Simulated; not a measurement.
# Single-point calculation of LuAlN2 (part 1 of 2)

System: LuAlN2 (P4/mmm, 4 atoms in the cell).
Method: DFT, HSE06, plane waves, PAW, no spin polarisation (unnamed code).

The structure was built on a prototype by a generator; it need not be a known phase. The geometry comes from this level: r2SCAN. Figures and captions count atoms from 1; the log counts them from 0 in places.

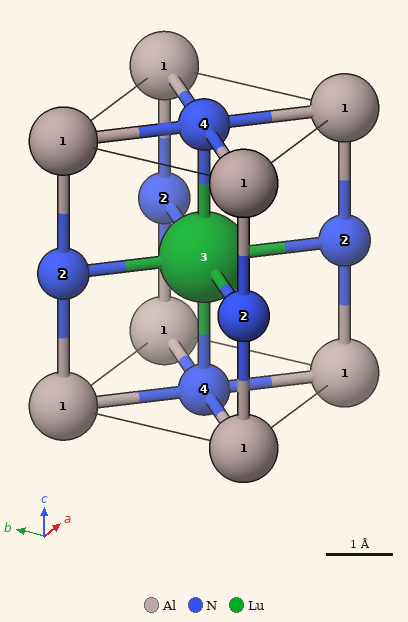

Figure 1. The structure as given in the input (ball-and-stick view of the cell of the calculation, seen at an oblique angle; atoms are numbered from 1 in the order of the input). Near neighbours in the crystal (not all of them lie inside the picture): Al has 6 N at 2.24 Å; N has 2 Al at 2.24 Å and 4 Lu at 2.24 Å; Lu has 6 N at 2.24 Å; N has 4 Al at 2.24 Å and 2 Lu at 2.24 Å.

### The input
```yaml
crystal:
  lattice:
    - [3.1709141828, 0.0, 0.0]
    - [0.0, 3.1709141828, 0.0]
    - [0.0, 0.0, 4.4782944387]
  atoms:
    - { symbol: Al, position: [0.0, 0.0, 0.0] }
    - { symbol: "N", position: [0.0, 0.0, 0.5] }
    - { symbol: Lu, position: [0.5, 0.5, 0.5] }
    - { symbol: "N", position: [0.5, 0.5, 0.0] }
kpoints:
  mp_grid: { grid: [4, 4, 4] }
  band_path:
    path:
      - [0.0, 0.0, 0.0]
      - [0.0, 0.5, 0.0]
      - [0.5, 0.5, 0.0]
      - [0.0, 0.0, 0.5]
      - [0.0, 0.5, 0.5]
      - [0.5, 0.5, 0.5]
      - [0.0, 0.0, -0.005208]
    npoints: 1
hamiltonian:
  xc: hse06
scf:
  occupations: { method: fixed }
  n_extra_bands: 5
output:
  forces: true
  stress: true
  eigenvalues: true
  write_density: true
  write_potential: true
  elf: true
  volumetric_format: npy
```

Launched with:
```bash
dft run input.yaml --threads 4 --pin off --max-ram 5529MiB --backend cpu --events-out ev --progress --plain --runs-dir out
```

### Log
```
Warning: output.stress: scf.convergence.dr2_threshold = 1e-7 eV (the SCF's general default) is looser than the 4e-10 eV advised for a printed stress (1e-10 eV for each atom of the cell: 4). What an SCF threshold leaves in a stress goes as its square root, and in the free energy as the threshold itself, and one threshold admits the most on a small cell: of the crystals measured, under no hybrid functional and no lock of the moments, on runs that ended without the residual-converged pass, on stresses that held no estimate of that error, the worst erred by over 100 MPa in a component at 1e-7 eV an atom and by under 5 at 1e-10. Set scf.convergence.dr2_threshold to 4e-10 eV or tighter. The threshold is an SCF's pass mark: one that does not reach it within its budget of iterations ends unconverged, or closes short of it on a stop that the run arms, and scf.convergence.dr2_threshold's page says what that costs each kind of run
Warning: output.stress: scf.exx.energy_threshold = 1e-6 eV is looser than the 4e-8 eV advised for a stress under a hybrid functional (1e-8 eV for each atom of the cell: 4). Every SCF of the exchange loop can meet its threshold on dr2 while the loop round them stops early: no threshold on dr2 bounds what that leaves in the stress. Set scf.exx.energy_threshold to 4e-8 eV or tighter. The threshold is the loop's pass mark: a loop that does not reach it within its budget of cycles ends unconverged, and scf.exx.energy_threshold's page has the law
scf.n_extra_bands = 5 over 19 filled bands (N_el = 38.0): the run solves 24 bands
Engine: dft, aarch64-unknown-linux-gnu
Pseudopotentials: kind: paw
Pseudopotential: Al, paw, valence charge 3, recommended cutoff 420 eV (normal), Al.paw
Pseudopotential: N, paw, valence charge 5, recommended cutoff 420 eV (normal), N.paw
Pseudopotential: Lu, paw, valence charge 25, recommended cutoff 420 eV (normal), Lu.paw
Functional definition: HSE06
  parameter a = 0.25
  parameter omega = 0.11/bohr
  exchange = pbe_x - a*pbe_x_sr(omega) + a*exact_x_sr(omega)
  correlation = pbe_c
davidson cushion auto → on  (no smearing: the cushion is to keep the highest requested band from converging to the state above it; pin scf.eigensolver.cushion to override)
Crystal: 4 atoms, lattice volume = 45.028 Å³
Basis set: ecut = 420 eV, 903 PW (Γ), exchange–correlation on 48×48×60 points (8 copies of the dense FFT grid, shifted against one another)
Bands: 24, of which v1, the nominal top of the filled ones, is band 19 counted from 1 (18 counted from 0)
Symmetry: 16 space group operations
Space group: P4/mmm (ITA 123), of the structure as read, at distance tolerance 3.6e-5 Å
k-points: 18 of 64
Non-local potential: Al, projectors of the file, l = 0: 2, l = 1: 2, l = 2: 1
Non-local potential: N, projectors of the file, l = 0: 2, l = 1: 2, l = 2: 1
Non-local potential: Lu, projectors of the file, l = 0: 3, l = 1: 2, l = 2: 2, l = 3: 3
PAW form: soft (Blöchl's): semilocal exchange-correlation on the pseudo side does not see the compensation charge
PAW frozen core: Al, regenerated for the run's functional, and the local potential with it (the file was generated under x = pbe(κ = 0.804, μ = 0.2195149727645171), c = pbe(β = 0.06672455060314922))
PAW frozen core: N, regenerated for the run's functional, and the local potential with it (the file was generated under x = pbe(κ = 0.804, μ = 0.2195149727645171), c = pbe(β = 0.06672455060314922))
PAW frozen core: Lu, regenerated for the run's functional, and the local potential with it (the file was generated under x = pbe(κ = 0.804, μ = 0.2195149727645171), c = pbe(β = 0.06672455060314922))
PAW one-centre angular grid: Al, 110 points (default); XC on 64 Gauss nodes
PAW one-centre angular grid: N, 110 points (default); XC on 64 Gauss nodes
PAW one-centre angular grid: Lu, 590 points (default); XC on 96 Gauss nodes
Initial density: superposition of atomic densities (neutral atoms: chi_scale 0, normalization atom), corrected by the library's trained network
Initial wavefunctions: pseudopotential atomic-orbital guess
Functional: x = pbe(κ = 0.804, μ = 0.2195149727645171), c = pbe(β = 0.06672455060314922), warm-up for x = pbe(κ = 0.804, μ = 0.2195149727645171) + 0.25 (exact − pbe) at short range (hse, ω = 0.20786987370883472 Å⁻¹), c = pbe(β = 0.06672455060314922); HSE06 as pw.x's `hse` composes it (authors' and Libxc's form: `xc: wpbeh`)
SCF iter   1: F=—  HF=-16042.321510 eV  |F-HF|=—  |Δ(HF+E_count)|=         —  Δρ=5.90e-3  dr2=2.28e-2  ethr=1.77e-3  ⟨swp⟩=6.6  Hψ=2035  notcnv=0
preconditioner: auto → none  [insulator: Δε(μ)=0.550 eV  Ē_g=13.380 eV  n_scr=14 (ndim 8)  ℏωp=33.2 eV  f_vac=0.000]
SCF iter   2: F=—  HF=-16042.320507 eV  |F-HF|=—  |Δ(HF+E_count)|=   1.00e-3  Δρ=3.84e-3  dr2=4.62e-3  ethr=5.99e-5  ⟨swp⟩=4.4  Hψ=1608  notcnv=0  defer=2
SCF iter   3: F=—  HF=-16042.317169 eV  |F-HF|=—  |Δ(HF+E_count)|=   3.34e-3  Δρ=1.30e-3  dr2=5.34e-4  ethr=1.22e-5  ⟨swp⟩=4.0  Hψ=1431  notcnv=0
SCF iter   4: F=—  HF=-16042.317064 eV  |F-HF|=—  |Δ(HF+E_count)|=   1.05e-4  Δρ=5.39e-4  dr2=1.68e-4  ethr=1.40e-6  ⟨swp⟩=3.7  Hψ=1293  notcnv=0
iter 5 solved again at ethr=2.85e-8 eV; its pass at ethr=4.43e-7 eV (dr2=1.08e-5 eV) is discarded
SCF iter   5: F=-16042.317013 eV  HF=-16042.317015 eV  |F-HF|=2.17e-6  |Δ(HF+E_count)|=   4.90e-5  Δρ=2.06e-4  dr2=1.06e-5  ethr=2.85e-8  ⟨swp⟩=4.0  Hψ=2217  notcnv=0
SCF 1 stopped early in 5 iterations: F = -16042.317013 eV  dr2 = 1.06e-5
  greatest PAW one-centre occupation: 0.998 electrons in one spin orbital (limit 2), on the Lu atom at site 2 (counted from 0), in its partial waves of l = 0
Initial density: handed on by an earlier stage of this run
Initial wavefunctions: those handed on with the density
Functional: x = pbe(κ = 0.804, μ = 0.2195149727645171) + 0.25 (exact − pbe) at short range (hse, ω = 0.20786987370883472 Å⁻¹), c = pbe(β = 0.06672455060314922); HSE06 as pw.x's `hse` composes it (authors' and Libxc's form: `xc: wpbeh`)
Exchange kernel: α = 0.2500, screened, ω = 0.2079 Å⁻¹, Wigner–Seitz truncation, v(0) = 1010.4061 eV·Å³, q-mesh 4×4×4, nearest image of the exchange supercell L = 12.68 Å, pair-density grid 18×18×24, without the augmentation charges, whose exchange is taken in its separable form by FFT convolution over the k-point mesh (sized by the pseudopotential files, 24×24×30 at the most), smooth part of the exact exchange by density-matrix convolution
Frozen-core exchange: fock
SCF iter   1: F=—  HF=-16042.541813 eV  |F-HF|=—  |Δ(HF+E_count)|=         —  Δρ=1.48e-2  dr2=6.17e-2  ethr=2.78e-7  ⟨swp⟩=8.6  Hψ=2706  notcnv=0
preconditioner: auto → none  [insulator: Δε(μ)=1.813 eV  Ē_g=16.289 eV  n_scr=14 (ndim 8)  ℏωp=33.2 eV  f_vac=0.000]
SCF iter   2: F=—  HF=-16042.480000 eV  |F-HF|=—  |Δ(HF+E_count)|=   6.18e-2  Δρ=9.32e-3  dr2=3.58e-2  ethr=2.78e-7  ⟨swp⟩=6.0  Hψ=2240  notcnv=0
SCF iter   3: F=—  HF=-16042.445318 eV  |F-HF|=—  |Δ(HF+E_count)|=   3.47e-2  Δρ=2.93e-3  dr2=3.38e-3  ethr=2.78e-7  ⟨swp⟩=5.3  Hψ=2040  notcnv=0
SCF iter   4: F=—  HF=-16042.464261 eV  |F-HF|=—  |Δ(HF+E_count)|=   1.89e-2  Δρ=1.88e-3  dr2=1.77e-3  ethr=2.78e-7  ⟨swp⟩=5.1  Hψ=1865  notcnv=0  defer=1
SCF iter   5: F=—  HF=-16042.463415 eV  |F-HF|=—  |Δ(HF+E_count)|=   8.46e-4  Δρ=3.44e-4  dr2=8.02e-5  ethr=2.78e-7  ⟨swp⟩=4.2  Hψ=1679  notcnv=0
SCF iter   6: F=—  HF=-16042.463662 eV  |F-HF|=—  |Δ(HF+E_count)|=   2.47e-4  Δρ=2.28e-4  dr2=2.12e-5  ethr=1.40e-7  ⟨swp⟩=4.1  Hψ=1298  notcnv=0
SCF iter   7: F=-16042.463652 eV  HF=-16042.463655 eV  |F-HF|=3.16e-6  |Δ(HF+E_count)|=   6.23e-6  Δρ=6.81e-5  dr2=2.25e-6  ethr=5.19e-8  ⟨swp⟩=3.1  Hψ=1070  notcnv=0
SCF 2 stopped early in 7 iterations: F = -16042.463652 eV  dr2 = 2.25e-6
  greatest PAW one-centre occupation: 0.999 electrons in one spin orbital (limit 2), on the Lu atom at site 2 (counted from 0), in its partial waves of l = 0
hybrid outer 1: dexx = +1.995e-2 eV, tail = 4.96e-4 eV
Exchange kernel: α = 0.2500, screened, ω = 0.2079 Å⁻¹, Wigner–Seitz truncation, v(0) = 1010.4061 eV·Å³, q-mesh 4×4×4, nearest image of the exchange supercell L = 12.68 Å, pair-density grid 18×18×24, without the augmentation charges, whose exchange is taken in its separable form by FFT convolution over the k-point mesh (sized by the pseudopotential files, 24×24×30 at the most), smooth part of the exact exchange by density-matrix convolution
Frozen-core exchange: fock
SCF iter   1: F=—  HF=-16042.462560 eV  |F-HF|=—  |Δ(HF+E_count)|=         —  Δρ=6.03e-5  dr2=1.55e-6  ethr=6.52e-6  ⟨swp⟩=2.3  Hψ=960  notcnv=0
preconditioner: auto → none  [insulator: Δε(μ)=1.792 eV  Ē_g=15.883 eV  n_scr=14 (ndim 8)  ℏωp=33.2 eV  f_vac=0.000]
SCF iter   2: F=—  HF=-16042.462567 eV  |F-HF|=—  |Δ(HF+E_count)|=   6.43e-6  Δρ=3.73e-5  dr2=5.15e-7  ethr=3.20e-9  ⟨swp⟩=5.1  Hψ=1834  notcnv=0  defer=1
SCF iter   3: F=—  HF=-16042.462567 eV  |F-HF|=—  |Δ(HF+E_count)|=   1.41e-7  Δρ=1.50e-5  dr2=5.04e-8  ethr=1.22e-9  ⟨swp⟩=3.3  Hψ=1190  notcnv=0
SCF iter   4: F=—  HF=-16042.462567 eV  |F-HF|=—  |Δ(HF+E_count)|=   1.41e-7  Δρ=1.03e-5  dr2=5.39e-8  ethr=1.03e-10  ⟨swp⟩=4.9  Hψ=1400  notcnv=0  defer=4
SCF iter   5: F=-16042.462567 eV  HF=-16042.462567 eV  |F-HF|=9.26e-9  |Δ(HF+E_count)|=   1.05e-8  Δρ=4.57e-6  dr2=1.03e-8  ethr=1.03e-10  ⟨swp⟩=4.0  Hψ=1182  notcnv=0
SCF 3 converged in 5 iterations: F = -16042.462567 eV  dr2 = 1.03e-8
  Residual-converged pass: ⟨swp⟩=3.8  Hψ=1299  notcnv=0  max |occ|·‖R‖ = 2.4e-6 eV (tolerance 2.4e-6 eV)  dr2=1.03e-8  dr2_onsite=4.60e-10  max |Δocc| = 0.0e0
hybrid outer 2: dexx = +2.056e-6 eV, tail = 1.95e-7 eV, Δε = 9.57e-3 eV (about 4.88e-4 eV left of the loop's levels)
Exchange kernel: α = 0.2500, screened, ω = 0.2079 Å⁻¹, Wigner–Seitz truncation, v(0) = 1010.4061 eV·Å³, q-mesh 4×4×4, nearest image of the exchange supercell L = 12.68 Å, pair-density grid 18×18×24, without the augmentation charges, whose exchange is taken in its separable form by FFT convolution over the k-point mesh (sized by the pseudopotential files, 24×24×30 at the most), smooth part of the exact exchange by density-matrix convolution
Frozen-core exchange: fock
SCF iter   1: F=—  HF=-16042.462566 eV  |F-HF|=—  |Δ(HF+E_count)|=         —  Δρ=5.23e-6  dr2=1.25e-8  ethr=2.56e-9  ⟨swp⟩=3.6  Hψ=988  notcnv=0
preconditioner: auto → none  [insulator: Δε(μ)=1.792 eV  Ē_g=15.884 eV  n_scr=14 (ndim 8)  ℏωp=33.2 eV  f_vac=0.000]
SCF iter   2: F=-16042.462566 eV  HF=-16042.462566 eV  |F-HF|=8.53e-10  |Δ(HF+E_count)|=   2.35e-9  Δρ=1.73e-6  dr2=1.31e-9  ethr=3.27e-11  ⟨swp⟩=4.1  Hψ=1438  notcnv=0
SCF 4 converged in 2 iterations: F = -16042.462566 eV  dr2 = 1.31e-9
  Residual-converged pass: ⟨swp⟩=3.3  Hψ=969  notcnv=0  max |occ|·‖R‖ = 2.4e-6 eV (tolerance 2.4e-6 eV)  dr2=1.31e-9  dr2_onsite=1.02e-10  max |Δocc| = 0.0e0
```

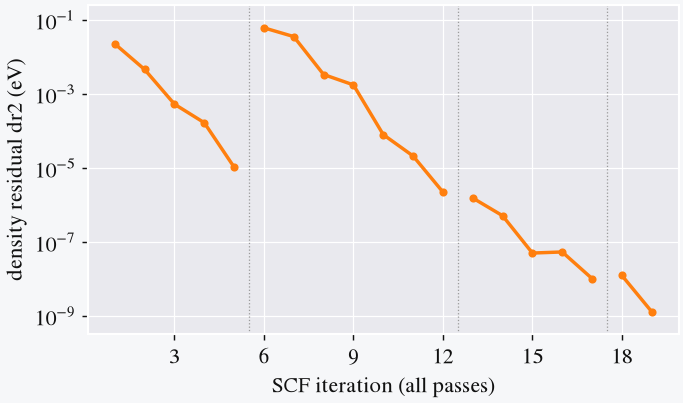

Figure 2. Convergence of the self-consistent field: density residual dr2 against the SCF iteration. The run starts with a semilocal functional; after that each stretch between dotted lines is one SCF of the hybrid functional between two exact rebuilds of the exchange operator by the outer loop. Early passes are stopped at a loose threshold. The passes take 5, 7, 5 and 2 iterations.

```
hybrid outer 3: dexx = +1.845e-9 eV, tail = 2.88e-9 eV, Δε = 1.59e-4 eV (about 4.52e-5 eV left of the loop's levels), ΔF = 4.42e-29 eV/Å (tail inf)
the search or the solves at the SCF's close seem to have found levels that the self-consistency loop had missed (the run counts 1). By its estimate they hold under 1e-12 electrons; where the run keeps them, the occupations were computed again with them
NSCF: frozen V_eff on 7 k-points
hybrid SCF converged: 3 outer / 14 inner (+5 warm-up), last move |dexx| = 1.85e-9 eV, tail = 2.88e-9 eV
Stability not checked: this state was not tested for a lower state beside it, because the functional holds exact exchange (a hybrid, or Hartree-Fock), whose exchange loop this test does not read (fock_operator; see scf.lower_state_search)
Free energy (F): -16042.462566 eV
Frozen-core exchange: fock
Harris-Foulkes:  -16042.462566 eV  (|F-HF|=8.53e-10)
Internal energy: -16042.462566 eV  (E = F + TS)
E sigma→0 (E₀):  -16042.462566 eV
Fermi energy:    13.681763 eV
```

Cost: the HSE06 single point behind this (4 atoms in its input) took 31 s of wall time on 4 threads of Arm Neoverse V1, with a peak memory of 0.89 GiB. The host was shared, and the unnamed code was a development build.
